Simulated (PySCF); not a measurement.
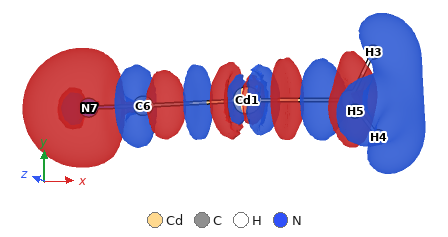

*CdMe(CN) (C2H3CdN). Change of the electron density in a uniform field of 0.41 V/Å, surfaces at ±0.003 e/Å³ (blue: gain, red: loss).*

PySCF calculation, B3LYP/def2-SVP, gas phase; geometry: GFN2-xTB. Core potentials replace the inner electrons of Cd; spin–orbit coupling isn't included. No frequency check shows the geometry to be a minimum. A basis without diffuse functions makes polarisabilities too small. GFN2-xTB bond lengths at metals and heavier atoms can be off by up to 0.1 Å and shapes distorted, which carries into these values.

Cartesian coordinates (Å):

```
Cd1      0.2245    0.0167   -0.0014
C2       2.3990   -0.0447    0.0046
H3       2.8307    0.9357   -0.1859
H4       2.7698   -0.7244   -0.7659
H5       2.7757   -0.3926    0.9620
C6      -1.9615   -0.0260    0.0030
N7      -3.1113   -0.0278    0.0018
```

**Along which Cartesian direction does the field point?**

Along −x: electrons gather on the +x side, against the field.

**How large is the response?**

The induced dipole is 1.67 D (along the field); α along this axis, from the fields in both directions, is 82 bohr³ (12.2 Å³).

**Which atoms gain and lose the most charge?**

Electrons gather most on C2 (Hirshfeld charge changes by −0.019 e) and leave N7 most (+0.050 e); 0.110 electrons are displaced in all.

The PySCF run behind this (7 atoms in its input) took 23 s on one thread of Intel Xeon Platinum 8259CL (Skylake/Cascade Lake). The host was shared with other jobs.
